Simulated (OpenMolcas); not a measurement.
## CH₃F₃Si: excited-state calculation (part 2 of 4)

The same run, continued: CH₃F₃Si, SMILES C[Si](F)(F)F; CASSCF/ANO-S-VDZP (OpenMolcas 26.06). The geometry comes from this level: PBE0-D4/def2-TZVP.

Geometry of the input (Å):
```
C  -0.8053  -0.1827  0.5240
Si 0.7028  0.1415  -0.4564
F  1.9734  -0.5472  0.1792
F  0.5694  -0.4030  -1.9324
F  1.0140  1.6860  -0.5578
H  -1.0022  -1.2552  0.5795
H  -0.6903  0.1999  1.5401
H  -1.6698  0.3037  0.0679
```

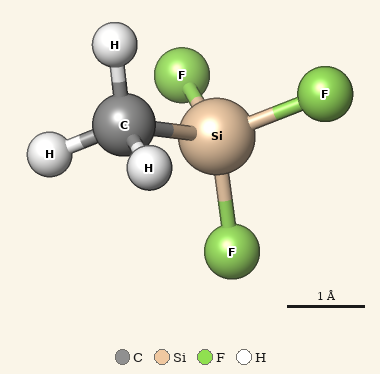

*The structure (ball-and-stick view, seen at a tilt).*

### Output, continued
```
      Total            charge=   -0.000000
--

      Expectation values of various properties for root number:  1
      -----------------------------------------------------------

++    Molecular properties:
      ---------------------

      Charge (e):
                      =   -0.0000
      Dipole Moment (debye):
      Origin of the operator (angstrom)=    0.7419    0.1499   -0.4818
                   X= -1.7702E+00               Y= -3.8023E-01               Z=  1.1514E+00           Total=  2.1457E+00
      Quadrupole Moment (debye*angstrom):
      Origin of the operator (angstrom)=    0.7419    0.1499   -0.4818
                  XX= -4.0705E+01              XY=  4.0601E-01              XZ= -1.2263E+00              YY= -4.2502E+01
                  YZ= -2.6392E-01              ZZ= -4.1791E+01
      In traceless form (debye*angstrom)
                  XX=  1.4413E+00              XY=  6.0902E-01              XZ= -1.8394E+00              YY= -1.2537E+00
                  YZ= -3.9588E-01              ZZ= -1.8758E-01
--

      LoProp population analysis for root number:  1
      -----------------------------------------------

++    LoProp analysis:
      ----------------

++    Static properties:
      ------------------

      LoProp Charges per center

                   C1       SI2      F3       F4       F5       H6       H7       H8
      Nuclear      6.0000  14.0000   9.0000   9.0000   9.0000   1.0000   1.0000   1.0000
      Electronic  -6.8182 -12.1743  -9.5053  -9.5052  -9.5052  -0.8306  -0.8306  -0.8306

      Total       -0.8182   1.8257  -0.5053  -0.5052  -0.5052   0.1694   0.1694   0.1694
--

      Natural Bond Order analysis for root number:  1

++    Natural Bond Order analysis
      ---------------------------
      Based on LoProp computed density
      -------------------------------------------------------------------------------------
      Atom A       Atom B       Bond Order
      -------------------------------------------------------------------------------------
      NBO located      0.996 non-bonded electrons on atom C1
      NBO located      0.932 non-bonded electrons on atom C1
      NBO located      0.987 non-bonded electrons on atom SI2
      NBO located      1.000 non-bonded electrons on atom SI2
      NBO located      0.997 non-bonded electrons on atom SI2
      NBO located      0.997 non-bonded electrons on atom SI2
      NBO located      0.997 non-bonded electrons on atom SI2
      NBO located      1.014 non-bonded electrons on atom F3
      NBO located      1.000 non-bonded electrons on atom F3
      NBO located      1.000 non-bonded electrons on atom F3
      NBO located      1.000 non-bonded electrons on atom F4
      NBO located      1.003 non-bonded electrons on atom F4
      NBO located      0.982 non-bonded electrons on atom F4
      NBO located      1.000 non-bonded electrons on atom F5
      NBO located      0.993 non-bonded electrons on atom F5
      NBO located      0.985 non-bonded electrons on atom F5
      The remaining   10.683 electrons are to be considered as diffuse
--

--

      Von Neumann Entropy (Root   2) =  0.99551

      Mulliken population analysis for root number:  2
      -----------------------------------------------

++    Molecular charges:
      ------------------

      Mulliken charges per centre
      ---------------------------

                C1      SI2     F3      F4      F5      H6      H7      H8
      Total    6.9098 12.1701  9.5454  9.5458  9.5457  0.7611  0.7610  0.7611

      N-E     -0.9098  1.8299 -0.5454 -0.5458 -0.5457  0.2389  0.2390  0.2389

      Total electronic charge=   50.000000

      Total            charge=   -0.000000
--

      Expectation values of various properties for root number:  2
      -----------------------------------------------------------

++    Molecular properties:
      ---------------------

      Charge (e):
                      =   -0.0000
      Dipole Moment (debye):
      Origin of the operator (angstrom)=    0.7419    0.1499   -0.4818
                   X= -2.6710E+00               Y= -5.7379E-01               Z=  1.7358E+00           Total=  3.2367E+00
      Quadrupole Moment (debye*angstrom):
      Origin of the operator (angstrom)=    0.7419    0.1499   -0.4818
                  XX= -3.7649E+01              XY=  1.0077E+00              XZ= -3.0499E+00              YY= -4.2125E+01
                  YZ= -6.5699E-01              ZZ= -4.0358E+01
      In traceless form (debye*angstrom)
                  XX=  3.5922E+00              XY=  1.5116E+00              XZ= -4.5748E+00              YY= -3.1210E+00
                  YZ= -9.8548E-01              ZZ= -4.7125E-01
--

      LoProp population analysis for root number:  2
      -----------------------------------------------

++    LoProp analysis:
      ----------------

++    Static properties:
      ------------------

      LoProp Charges per center

                   C1       SI2      F3       F4       F5       H6       H7       H8
      Nuclear      6.0000  14.0000   9.0000   9.0000   9.0000   1.0000   1.0000   1.0000
      Electronic  -6.5850 -12.6897  -9.4145  -9.4149  -9.4148  -0.8270  -0.8270  -0.8271

      Total       -0.5850   1.3103  -0.4145  -0.4149  -0.4148   0.1730   0.1730   0.1729
--

      Natural Bond Order analysis for root number:  2

++    Natural Bond Order analysis
      ---------------------------
      Based on LoProp computed density
      -------------------------------------------------------------------------------------
      Atom A       Atom B       Bond Order
      -------------------------------------------------------------------------------------
      NBO located      0.994 non-bonded electrons on atom C1
      NBO located      0.967 non-bonded electrons on atom SI2
      NBO located      0.999 non-bonded electrons on atom SI2
      NBO located      0.997 non-bonded electrons on atom SI2
      NBO located      0.997 non-bonded electrons on atom SI2
      NBO located      0.997 non-bonded electrons on atom SI2
      NBO located      1.009 non-bonded electrons on atom F3
      NBO located      0.999 non-bonded electrons on atom F3
      NBO located      0.993 non-bonded electrons on atom F3
      NBO located      0.924 non-bonded electrons on atom F3
      NBO located      0.923 non-bonded electrons on atom F4
      NBO located      0.999 non-bonded electrons on atom F4
      NBO located      0.991 non-bonded electrons on atom F4
      NBO located      0.926 non-bonded electrons on atom F5
      NBO located      0.999 non-bonded electrons on atom F5
      NBO located      1.011 non-bonded electrons on atom F5
      The remaining    9.516 electrons are to be considered as diffuse
--

--

      Von Neumann Entropy (Root   3) =  0.01817

      Mulliken population analysis for root number:  3
      -----------------------------------------------

++    Molecular charges:
      ------------------

      Mulliken charges per centre
      ---------------------------

                C1      SI2     F3      F4      F5      H6      H7      H8
      Total    6.5164 12.8120  9.4701  9.4711  9.4708  0.7532  0.7531  0.7532

      N-E     -0.5164  1.1880 -0.4701 -0.4711 -0.4708  0.2468  0.2469  0.2468

      Total electronic charge=   50.000000

      Total            charge=   -0.000000
--

      Expectation values of various properties for root number:  3
      -----------------------------------------------------------

++    Molecular properties:
      ---------------------

      Charge (e):
                      =   -0.0000
      Dipole Moment (debye):
      Origin of the operator (angstrom)=    0.7419    0.1499   -0.4818
                   X= -4.5845E+00               Y= -9.8486E-01               Z=  2.9780E+00           Total=  5.5549E+00
      Quadrupole Moment (debye*angstrom):
      Origin of the operator (angstrom)=    0.7419    0.1499   -0.4818
                  XX= -3.3110E+01              XY=  2.0169E+00              XZ= -6.1056E+00              YY= -4.2072E+01
                  YZ= -1.3149E+00              ZZ= -3.8537E+01
      In traceless form (debye*angstrom)
                  XX=  7.1945E+00              XY=  3.0253E+00              XZ= -9.1583E+00              YY= -6.2489E+00
                  YZ= -1.9723E+00              ZZ= -9.4564E-01
--

      LoProp population analysis for root number:  3
      -----------------------------------------------

++    LoProp analysis:
      ----------------

++    Static properties:
      ------------------

      LoProp Charges per center

                   C1       SI2      F3       F4       F5       H6       H7       H8
      Nuclear      6.0000  14.0000   9.0000   9.0000   9.0000   1.0000   1.0000   1.0000
      Electronic  -6.2486 -13.2602  -9.3447  -9.3456  -9.3453  -0.8186  -0.8185  -0.8186

      Total       -0.2486   0.7398  -0.3447  -0.3456  -0.3453   0.1814   0.1815   0.1814
--

      Natural Bond Order analysis for root number:  3

++    Natural Bond Order analysis
      ---------------------------
      Based on LoProp computed density
      -------------------------------------------------------------------------------------
      Atom A       Atom B       Bond Order
      -------------------------------------------------------------------------------------
      NBO located      0.991 non-bonded electrons on atom C1
      NBO located      0.949 non-bonded electrons on atom SI2
      NBO located      0.999 non-bonded electrons on atom SI2
      NBO located      0.997 non-bonded electrons on atom SI2
      NBO located      0.997 non-bonded electrons on atom SI2
      NBO located      0.997 non-bonded electrons on atom SI2
      NBO located      1.016 non-bonded electrons on atom F3
      NBO located      0.999 non-bonded electrons on atom F3
      NBO located      0.981 non-bonded electrons on atom F3
      NBO located      0.983 non-bonded electrons on atom F4
      NBO located      0.999 non-bonded electrons on atom F4
      NBO located      0.999 non-bonded electrons on atom F5
      NBO located      0.984 non-bonded electrons on atom F5
      The remaining   11.051 electrons are to be considered as diffuse
--

--

      Average orbitals are written to the RASORB file
      Natural orbitals for root   1 are written to the RASORB.1 file
      Natural orbitals for root   2 are written to the RASORB.2 file
      Natural orbitals for root   3 are written to the RASORB.3 file
      Spin density orbitals for root   1 are written to the SPDORB.1 file
      Spin density orbitals for root   2 are written to the SPDORB.2 file
      Spin density orbitals for root   3 are written to the SPDORB.3 file

--- Stop Module: rasscf /rc=_RC_ALL_IS_WELL_ ---
           step2.RasOrb.3 step2.rasscf.h5 step2.SpdOrb.1 step2.SpdOrb.2 step2.SpdOrb.3 xmldump
--- Module rasscf spent 2 seconds ---

>>> COPY step2.RunFile RUNFIL1

>>> COPY step2.RasOrb INPORB

--- Start Module: gateway ---

                                              &GATEWAY

                       available to each process: 1.9 GB of memory, 1 thread

++    Symmetry information:
      ---------------------

                    Character Table for C1

                             E
                    a        1  x, y, xy, Rz, z, xz, Ry, yz, Rx, I
--

++    Basis set information:
      ----------------------

      Basis set label: C.ANO-S...3S2P1D.

      Electronic valence basis set:
      ------------------
      Associated Effective Charge   6.000000 au
      Associated Actual Charge      6.000000 au
      Nuclear Model: Point charge

      Shell  nPrim  nBasis  Cartesian Spherical Contaminant
         s      10       3        X
         p       6       2        X
         d       3       1                 X

      Basis set label: SI.ANO-S...4S3P1D.

      Electronic valence basis set:
      ------------------
      Associated Effective Charge  14.000000 au
      Associated Actual Charge     14.000000 au
      Nuclear Model: Point charge

      Shell  nPrim  nBasis  Cartesian Spherical Contaminant
         s      13       4        X
         p      10       3        X
         d       4       1                 X

      Basis set label: F.ANO-S...3S2P1D.

      Electronic valence basis set:
      ------------------
      Associated Effective Charge   9.000000 au
      Associated Actual Charge      9.000000 au
      Nuclear Model: Point charge

      Shell  nPrim  nBasis  Cartesian Spherical Contaminant
         s      10       3        X
         p       6       2        X
         d       3       1                 X

      Basis set label: H.ANO-S...2S1P.

      Electronic valence basis set:
      ------------------
      Associated Effective Charge   1.000000 au
      Associated Actual Charge      1.000000 au
      Nuclear Model: Point charge

      Shell  nPrim  nBasis  Cartesian Spherical Contaminant
         s       7       2        X
         p       3       1        X
--

++    Molecular structure info:
      -------------------------

                    ************************************************
                    **** Cartesian Coordinates / bohr, angstrom ****
                    ************************************************

     Center  Label                x              y              z                     x              y              z
        1      C1              -1.521796      -0.345253       0.990216             -0.805300      -0.182700       0.524000
        2      SI2              1.328100       0.267396      -0.862471              0.702800       0.141500      -0.456400
        3      F3               3.729186      -1.034058       0.338639              1.973400      -0.547200       0.179200
        4      F4               1.076010      -0.761560      -3.651707              0.569400      -0.403000      -1.932400
        5      F5               1.916182       3.186078      -1.054089              1.014000       1.686000      -0.557800
        6      H6              -1.893884      -2.371984       1.095096             -1.002200      -1.255200       0.579500
        7      H7              -1.304478       0.377756       2.910367             -0.690300       0.199900       1.540100
        8      H8              -3.155465       0.573910       0.128312             -1.669800       0.303700       0.067900

                    ***************************************
                    *    InterNuclear Distances / bohr    *
                    ***************************************

               1 C1            2 SI2           3 F3            4 F4            5 F5            6 H6
    1 C1       0.000000
    2 SI2      3.453939        0.000000
    3 F3       5.335899        2.983565        0.000000
    4 F4       5.335669        2.983645        4.799631        0.000000
    5 F5       5.335652        2.983499        4.799607        4.799724        0.000000
    6 H6       2.063271        4.602127        5.829338        5.826309        7.073023        0.000000
    7 H7       2.063237        4.601842        5.826214        7.072876        5.828914        3.347190
    8 H8       2.063156        4.601951        7.073062        5.829014        5.826071        3.347320

               7 H7            8 H8
    7 H7       0.000000
    8 H8       3.347306        0.000000

                    *******************************************
                    *    InterNuclear Distances / angstrom    *
                    *******************************************

               1 C1            2 SI2           3 F3            4 F4            5 F5            6 H6
    1 C1       0.000000
    2 SI2      1.827746        0.000000
    3 F3       2.823636        1.578835        0.000000
    4 F4       2.823514        1.578877        2.539855        0.000000
    5 F5       2.823506        1.578799        2.539842        2.539905        0.000000
    6 H6       1.091836        2.435341        3.084753        3.083150        3.742883        0.000000
    7 H7       1.091818        2.435190        3.083100        3.742805        3.084529        1.771257
    8 H8       1.091775        2.435247        3.742903        3.084581        3.083024        1.771325

               7 H7            8 H8
    7 H7       0.000000
    8 H8       1.771318        0.000000

                    **************************************
                    *    Valence Bond Angles / degree    *
                    **************************************
                          Atom centers                 Phi
                      6 H6       1 C1       7 H7       108.42
                      6 H6       1 C1       8 H8       108.42
                      7 H7       1 C1       8 H8       108.43
                      3 F3       2 SI2      4 F4       107.09
                      3 F3       2 SI2      5 F5       107.10
                      4 F4       2 SI2      5 F5       107.10
--

            Nuclear Potential Energy            263.83440347 au

--- Stop Module: gateway /rc=_RC_ALL_IS_WELL_ ---

--- Start Module: seward ---

                                              &SEWARD

                       available to each process: 1.9 GB of memory, 1 thread

               SEWARD will generate:
                  Multipole Moment integrals up to order  2
                  Kinetic Energy integrals
                  Nuclear Attraction integrals (point charge)
                  One-Electron Hamiltonian integrals
                  Velocity integrals
                  Orbital angular momentum around (  1.4019   0.2832  -0.9105 )
                  Velocity quadrupole around (  1.4019   0.2832  -0.9105 )
                  RI decomposed two-electron repulsion integrals stored Cholesky style
                   - acCD auxiliary basis
                   - CD Threshold:   1.00E-04

                   Integrals are discarded if absolute value <: 1.00E-14
                   Integral cutoff threshold is set to       <: 1.00E-16
```

Cost: the OpenMolcas run behind this (8 atoms in its input) took 11 s (wall time) on one thread of Intel Xeon Platinum 8488C (Sapphire Rapids). The command was `pymolcas step2.inp > step2.log`. The host was shared with other jobs, which can slow a run.
